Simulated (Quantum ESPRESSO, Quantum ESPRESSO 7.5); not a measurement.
# 1T-HfS2, 1 layer, rectangular cell: a series in strain along the second axis

Aim: how the results for 1T-HfS2, 1 layer, rectangular cell change with strain along the second axis.

Main program and level: Quantum ESPRESSO 7.5; plane-wave DFT, PBE, GBRV ultrasoft pseudopotentials.

## 1. The starting structure

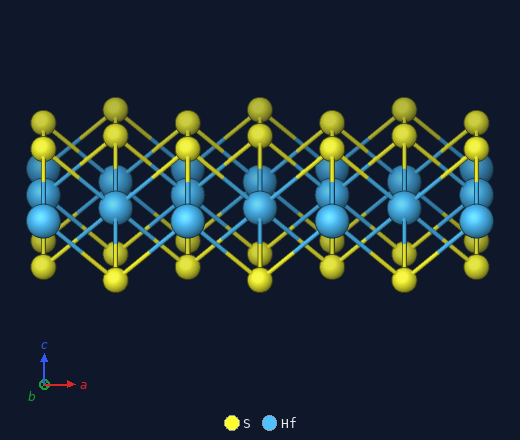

Start, viewed nearly edge on; sulfur yellow, hafnium blue. 3×2×1 cells are drawn. Some periodic images of atoms are drawn too.

The cell holds 6 atoms: 4 S and 2 Hf. Cell: a = 3.640 Å, b = 6.305 Å, c = 18.212 Å, α = 90.0°, β = 90.0°, γ = 90.0°. It derives from HfS2. Vacuum lies along c.

Set-up: Cell and atoms are first relaxed; each strained cell is then held, the other axis too, and the atoms relax in it. A periodic run with 15 Å of vacuum in the starting cell gives the vacuum levels, and bands follow along a path.

Members -2, -1, 0, 1 and 2 took the same steps and show in the table alone.

## 2. Relaxing cell and ions of the reference

What the set-up leaves free in this member is relaxed.

Contents of ref.relax.in:

```
&control
  prefix = 'ref.relax'
  outdir = './out'
  pseudo_dir = './pseudo'
  nstep = 80
  forc_conv_thr = 0.0004
  calculation = 'vc-relax'
  etot_conv_thr = 1e-06
/
&system
  ibrav = 0
  nat = 6
  ntyp = 2
  ecutwfc = 50
  ecutrho = 250
  occupations = 'smearing'
  smearing = 'fd'
  degauss = 0.004
/
&electrons
  conv_thr = 1e-09
  mixing_beta = 0.4
  electron_maxstep = 120
  mixing_mode = 'plain'
/
&ions
/
&cell
  cell_dofree = '2Dxy'
  press_conv_thr = 0.3
/
ATOMIC_SPECIES
  S   32.0600  s_pbe_v1.4.uspp.F.UPF
  Hf  178.4900  hf_pbe_v1.uspp.F.UPF
CELL_PARAMETERS angstrom
  3.64000000000000 0.00000000000000 0.00000000000000
  0.00000000000000 6.30466493955071 0.00000000000000
  0.00000000000000 0.00000000000000 18.21215919074174
ATOMIC_POSITIONS crystal
  S   0.500000000000 0.166666666600 0.411812785154
  S   0.000000000000 0.666666666600 0.411812785154
  Hf  0.000000000000 0.000000000000 0.500000000000
  Hf  0.500000000000 0.500000000000 0.500000000000
  S   0.000000000000 0.333333333300 0.588187214846
  S   0.500000000000 0.833333333300 0.588187214846
K_POINTS automatic
  8 4 1 0 0 0
```

On the command line:

```
$ OMP_NUM_THREADS=1 mpirun -n 4 pw.x -nk 2 -in ref.relax.in > ref.relax.out
```

What it wrote:

```text
Program PWSCF v.7.5 starts
[citation notice left out]

     Parallel version (MPI & OpenMP), running on       4 processor cores
     Number of MPI processes:                 4
     Threads/MPI process:                     1

     MPI processes distributed on     1 nodes
[...]
Current dimensions of program PWSCF are:
     Max number of different atomic species (ntypx) = 10
     Max number of k-points (npk) =  40000
     Max angular momentum in pseudopotentials (lmaxx) =  4
     Found identity + (  0.5000 -0.5000  0.0000) symmetry
     This is a supercell, fractional translations are disabled
     Message from routine setup:
     using ibrav=0 with symmetry is DISCOURAGED, use correct ibrav instead

     K-points division:     npool     =       2
     R & G space division:  proc/nbgrp/npool/nimage =       2
     Subspace diagonalization in iterative solution of the eigenvalue problem:
     a serial algorithm will be used

     Parallelization info
     --------------------
     sticks:   dense  smooth     PW     G-vecs:    dense   smooth      PW
     Min         814     647    186                94122    67337   10436
     Max         815     648    187                94135    67352   10451
     Sum        1629    1295    373               188257   134689   20887

     Using Slab Decomposition

     bravais-lattice index     =            0
     lattice parameter (alat)  =       6.8786  a.u.
     unit-cell volume          =    2820.4697 (a.u.)^3
     number of atoms/cell      =            6
     number of atomic types    =            2
     number of electrons       =        48.00
     number of Kohn-Sham states=           29
     kinetic-energy cutoff     =      50.0000  Ry
     charge density cutoff     =     250.0000  Ry
     scf convergence threshold =      1.0E-09
     mixing beta               =       0.4000
     number of iterations used =            8  plain     mixing
     energy convergence thresh.=      1.0E-06
     force convergence thresh. =      4.0E-04
     press convergence thresh. =      3.0E-01
     Exchange-correlation= SLA  PW   PBE  PBE
                           (   1   4   3   4   0   0   0)
     nstep                     =           80

     celldm(1)=   6.878603  celldm(2)=   0.000000  celldm(3)=   0.000000
     celldm(4)=   0.000000  celldm(5)=   0.000000  celldm(6)=   0.000000

     crystal axes: (cart. coord. in units of alat)
               a(1) = (   1.000000   0.000000   0.000000 )
               a(2) = (   0.000000   1.732051   0.000000 )
               a(3) = (   0.000000   0.000000   5.003340 )

     reciprocal axes: (cart. coord. in units 2 pi/alat)
               b(1) = (  1.000000  0.000000  0.000000 )
               b(2) = (  0.000000  0.577350  0.000000 )
               b(3) = (  0.000000  0.000000  0.199866 )

     PseudoPot. # 1 for S  read from file:
     ./pseudo/s_pbe_v1.4.uspp.F.UPF
     Pseudo is Ultrasoft + core correction, Zval =  6.0
     Generated by new atomic code, or converted to UPF format
     Using radial grid of  907 points,  6 beta functions with:
                l(1) =   0
                l(2) =   0
                l(3) =   1
                l(4) =   1
                l(5) =   2
                l(6) =   2
     Q(r) pseudized with  8 coefficients,  rinner =    1.300   1.300   1.300
                                                       1.300   1.300

     PseudoPot. # 2 for Hf read from file:
     ./pseudo/hf_pbe_v1.uspp.F.UPF
     Pseudo is Ultrasoft + core correction, Zval = 12.0
     Generated by new atomic code, or converted to UPF format
     Using radial grid of  921 points,  8 beta functions with:
                l(1) =   0
                l(2) =   0
                l(3) =   0
                l(4) =   1
                l(5) =   1
                l(6) =   2
                l(7) =   2
                l(8) =   3
     Q(r) pseudized with  6 coefficients,  rinner =    1.200   1.200   1.200
                                                       1.200   1.200   1.200
                                                       1.200

     atomic species   valence    mass     pseudopotential
     S                 6.00    32.06000     S ( 1.00)
     Hf               12.00   178.49000     Hf( 1.00)

      4 Sym. Ops., with inversion, found

   Cartesian axes

     site n.     atom                  positions (alat units)
         1        S      tau(   1) = (   0.5000000   0.2886751   2.0604396  )
         2        S      tau(   2) = (   0.0000000   1.1547005   2.0604396  )
         3        Hf     tau(   3) = (   0.0000000   0.0000000   2.5016702  )
         4        Hf     tau(   4) = (   0.5000000   0.8660254   2.5016702  )
         5        S      tau(   5) = (   0.0000000   0.5773503   2.9429009  )
         6        S      tau(   6) = (   0.5000000   1.4433757   2.9429009  )

     number of k points=    15  Fermi-Dirac smearing, width (Ry)=  0.0040
                       cart. coord. in units 2pi/alat
        k(    1) = (   0.0000000   0.0000000   0.0000000), wk =   0.0625000
        k(    2) = (   0.0000000   0.1443376   0.0000000), wk =   0.1250000
        k(    3) = (   0.0000000  -0.2886751   0.0000000), wk =   0.0625000
        k(    4) = (   0.1250000   0.0000000   0.0000000), wk =   0.1250000
        k(    5) = (   0.1250000   0.1443376   0.0000000), wk =   0.2500000
        k(    6) = (   0.1250000  -0.2886751   0.0000000), wk =   0.1250000
        k(    7) = (   0.2500000   0.0000000   0.0000000), wk =   0.1250000
        k(    8) = (   0.2500000   0.1443376   0.0000000), wk =   0.2500000
        k(    9) = (   0.2500000  -0.2886751   0.0000000), wk =   0.1250000
        k(   10) = (   0.3750000   0.0000000   0.0000000), wk =   0.1250000
[...]
k(   15) = (  -0.5000000  -0.2886751   0.0000000), wk =   0.0625000

     Dense  grid:   188257 G-vectors     FFT dimensions: (  36,  60, 180)

     Smooth grid:   134689 G-vectors     FFT dimensions: (  32,  54, 160)

     Estimated max dynamical RAM per process >     408.03 MB

     Estimated total dynamical RAM >       1.55 GB

     Check: negative core charge=   -0.000006

     Initial potential from superposition of free atoms

     starting charge      43.9998, renormalised to      48.0000

     negative rho (up, down):  2.251E-01 0.000E+00
     Starting wfcs are   42 randomized atomic wfcs

     total cpu time spent up to now is        3.2 secs

     per-process dynamical memory:   120.5 Mb

     Self-consistent Calculation

     iteration #  1     ecut=    50.00 Ry     beta= 0.40
     Davidson diagonalization with overlap
[...]
Energy error            =      1.7E-02 Ry
     Gradient error          =      5.1E-02 Ry/Bohr
     Cell gradient error     =      1.1E+01 kbar

     number of scf cycles    =   2
     number of bfgs steps    =   1

     enthalpy           old  =    -414.9824484461 Ry
     enthalpy           new  =    -414.9994719861 Ry

     CASE: enthalpy          _new < enthalpy          _old

     new trust radius        =       0.0728404611 bohr
     new conv_thr            =       0.0000000010 Ry

     new unit-cell volume =   2789.57880 a.u.^3 (   413.37293 Ang^3 )
     density =      1.94915 g/cm^3

CELL_PARAMETERS (angstrom)
   3.620159764   0.000000000   0.000000000
   0.000000000   6.269788016   0.000000000
   0.000000000   0.000000000  18.212159191

ATOMIC_POSITIONS (crystal)
S                0.5000000000        0.1666662164        0.4158533213
S                0.0000000000        0.6666662306        0.4158533130
Hf               0.0000000000        0.0000000000        0.5000000000
Hf               0.5000000000        0.5000000000        0.5000000000
S                0.0000000000        0.3333337693        0.5841466870
S                0.5000000000        0.8333337835        0.5841466787

[...]
NEW-OLD atomic charge density approx. for the potential
     New effective cutoffs (rho, wfc):  252.71   50.54

     Check: negative core charge=   -0.000005

     negative rho (up, down):  2.226E-01 0.000E+00

     total cpu time spent up to now is      173.9 secs

     per-process dynamical memory:   140.4 Mb

     Self-consistent Calculation

     iteration #  1     ecut=    50.00 Ry     beta= 0.40
     Davidson diagonalization with overlap
     ethr =  1.00E-06,  avg # of iterations =  9.4

     negative rho (up, down):  2.225E-01 0.000E+00

     total cpu time spent up to now is      185.5 secs

     total energy              =    -415.01166294 Ry
     estimated scf accuracy    <       0.00280329 Ry

[...]
iteration # 14     ecut=    50.00 Ry     beta= 0.40
[...]
negative rho (up, down):  2.225E-01 0.000E+00

[...]
End of self-consistent calculation

[...]
the Fermi energy is    -1.3947 ev

!    total energy              =    -415.01265588 Ry
     estimated scf accuracy    <          1.1E-10 Ry
     smearing contrib. (-TS)   =      -0.00000113 Ry
     internal energy E=F+TS    =    -415.01265476 Ry

     The total energy is F=E-TS. E is the sum of the following terms:
     one-electron contribution =   -1265.26951121 Ry
     hartree contribution      =     632.11245951 Ry
     xc contribution           =    -185.10867914 Ry
     ewald contribution        =     403.25307608 Ry

     convergence has been achieved in  14 iterations

     negative rho (up, down):  2.225E-01 0.000E+00

     Forces acting on atoms (cartesian axes, Ry/au):

     atom    1 type  1   force =    -0.00000000   -0.00000554    0.03335759
     atom    2 type  1   force =     0.00000000   -0.00000561    0.03335755
     atom    3 type  2   force =     0.00000000    0.00000000    0.00000000
     atom    4 type  2   force =     0.00000000    0.00000000    0.00000000
     atom    5 type  1   force =     0.00000000    0.00000561   -0.03335755
     atom    6 type  1   force =     0.00000000    0.00000554   -0.03335759

     Total force =     0.066715     Total SCF correction =     0.000011

     Computing stress (Cartesian axis) and pressure

     negative rho (up, down):  2.225E-01 0.000E+00
          total   stress  (Ry/bohr**3)                   (kbar)     P=      -10.04
  -0.00003410   0.00000000   0.00000000           -5.02        0.00        0.00
   0.00000000  -0.00003521   0.00000005            0.00       -5.18        0.01
   0.00000000   0.00000005  -0.00013547            0.00        0.01      -19.93

     Energy error            =      1.3E-02 Ry
     Gradient error          =      3.3E-02 Ry/Bohr
     Cell gradient error     =      5.2E+00 kbar

     number of scf cycles    =   3
     number of bfgs steps    =   2

     enthalpy           old  =    -414.9994719861 Ry
     enthalpy           new  =    -415.0126558818 Ry

     CASE: enthalpy          _new < enthalpy          _old

     new trust radius        =       0.1092606917 bohr
     new conv_thr            =       0.0000000008 Ry

     new unit-cell volume =   2771.64050 a.u.^3 (   410.71475 Ang^3 )
     density =      1.96177 g/cm^3

CELL_PARAMETERS (angstrom)
   3.608654336   0.000000000   0.000000000
   0.000000000   6.249331697   0.000000000
   0.000000000   0.000000000  18.212159191

ATOMIC_POSITIONS (crystal)
S                0.5000000000        0.1666650327        0.4190280282
S                0.0000000000        0.6666650397        0.4190280159
Hf               0.0000000000        0.0000000000        0.5000000000
Hf               0.5000000000        0.5000000000        0.5000000000
S                0.0000000000        0.3333349602        0.5809719841
S                0.5000000000        0.8333349672        0.5809719718

[...]
NEW-OLD atomic charge density approx. for the potential
     New effective cutoffs (rho, wfc):  254.35   50.87

     Check: negative core charge=   -0.000005

     negative rho (up, down):  2.227E-01 0.000E+00

     total cpu time spent up to now is      261.9 secs

     per-process dynamical memory:   140.4 Mb

[...]
!    total energy              =    -415.02117945 Ry
[...]
Total force =     0.010294     Total SCF correction =     0.000032
[...]
number of bfgs steps    =   3
[...]
new trust radius        =       0.0165687625 bohr
[...]
!    total energy              =    -415.02152972 Ry
[...]
Total force =     0.003007     Total SCF correction =     0.000006
[...]
number of bfgs steps    =   4
[...]
new trust radius        =       0.0182256388 bohr
[...]
!    total energy              =    -415.02192578 Ry
[...]
Total force =     0.001558     Total SCF correction =     0.000004
[...]
number of bfgs steps    =   5
[...]
new trust radius        =       0.0273378884 bohr
[...]
!    total energy              =    -415.02236140 Ry
[...]
Total force =     0.003936     Total SCF correction =     0.000008
[...]
number of bfgs steps    =   6
[...]
new trust radius        =       0.0410057830 bohr
[...]
!    total energy              =    -415.02279755 Ry
[...]
Total force =     0.004284     Total SCF correction =     0.000009
[...]
number of bfgs steps    =   7
[...]
new trust radius        =       0.0397978702 bohr
[...]
!    total energy              =    -415.02297258 Ry
[...]
Total force =     0.002050     Total SCF correction =     0.000002
[...]
number of bfgs steps    =   8
[...]
new trust radius        =       0.0022319023 bohr
[...]
Self-consistent Calculation

     iteration #  1     ecut=    50.00 Ry     beta= 0.40
     Davidson diagonalization with overlap
     ethr =  1.00E-06,  avg # of iterations =  2.0

     Threshold (ethr) on eigenvalues was too large:
     Diagonalizing with lowered threshold

     Davidson diagonalization with overlap
     ethr =  1.28E-09,  avg # of iterations =  5.6

     negative rho (up, down):  2.214E-01 0.000E+00

     total cpu time spent up to now is      685.1 secs

     total energy              =    -415.02297907 Ry
     estimated scf accuracy    <       0.00000306 Ry

     iteration #  2     ecut=    50.00 Ry     beta= 0.
[key lines of the parts left out:]
the Fermi energy is    -1.4431 ev
convergence has been achieved in  11 iterations
```

It took 16 min on 4 MPI ranks of Arm Neoverse V1, shared host; peak memory 1.7 GiB.

Relaxation path:

```
step  energy less that of the first step (eV)  largest force (eV/Å)  volume (Å³)
   1                                   0.0000                1.7025       417.95
   2                                  -0.2316                1.3127       415.64
   3                                  -0.4110                0.8577       413.37
   4                                  -0.5270                0.1323       410.71
   5                                  -0.5317                0.0387       411.23
   6                                  -0.5371                0.0200       412.64
   7                                  -0.5430                0.0506       414.75
   8                                  -0.5490                0.0551       417.95
   9                                  -0.5514                0.0264       421.06
  10                                  -0.5515                0.0099       421.24
  11                                  -0.5515                0.0003       421.18
  12                                  -0.5515                0.0000       421.16
  13                                  -0.5508                0.0008       421.16
```

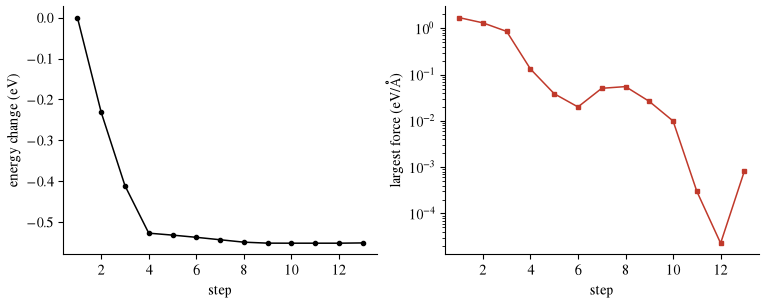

Energy and largest force along the relaxation.

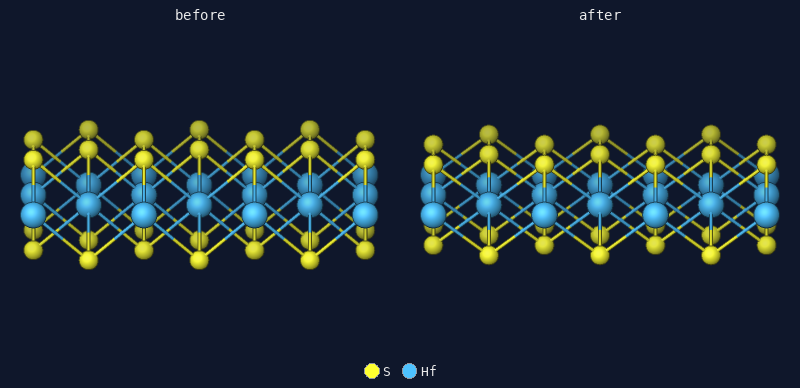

The structure before and after the relaxation, drawn at the same scale.

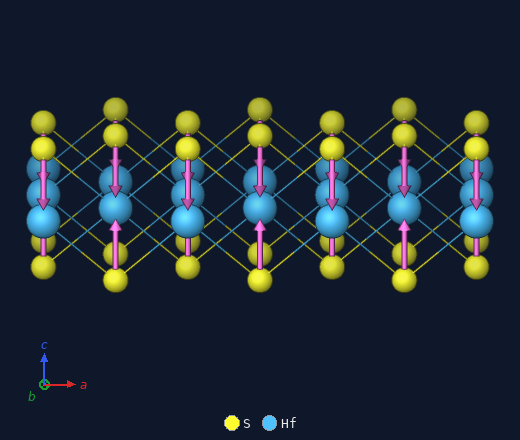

Displacements in the relaxation, exaggerated, measured against the changing cell; the longest in the cell stands for 0.16 Å. 3×2×1 cells are drawn. Some periodic images of atoms are drawn too.

```
cell as run  before  after  change
      a (Å)   3.640  3.655  +0.4 %
      b (Å)   6.305  6.328  +0.4 %
```

The atoms that moved most (Å, along periodic axes as changes of fractional coordinates times the final cell, across vacuum about the mean position):

```
atom     dx     dy      dz  length
  S5  0.000  0.000  -0.163   0.163
  S2  0.000  0.000   0.163   0.163
  S6  0.000  0.000  -0.163   0.163
  S1  0.000  0.000   0.163   0.163
```

 The last row is no step: it is a fresh SCF in the final cell with a new plane-wave basis, +1 meV from the row before.

Read from the output:

- free energy: -5646.6747 eV
- Fermi energy: -1.446 eV

[end of part 1 of 8]

[Logs are printed without paths, hosts, clocks, repeated set-up lines and the standing remarks that a program may print on its own settings, such as how far it seeks lower states.]

[Hosts, paths, dates, database ids (printed as entryN), source tags and the programs' standing remarks are cut or masked in the printed files.]

[Maps of the electrostatic potential energy from the unnamed code leave out the sawtooth potential of an applied field or a dipole correction, so their vacuum need not be flat; planar profiles and work functions include it.]
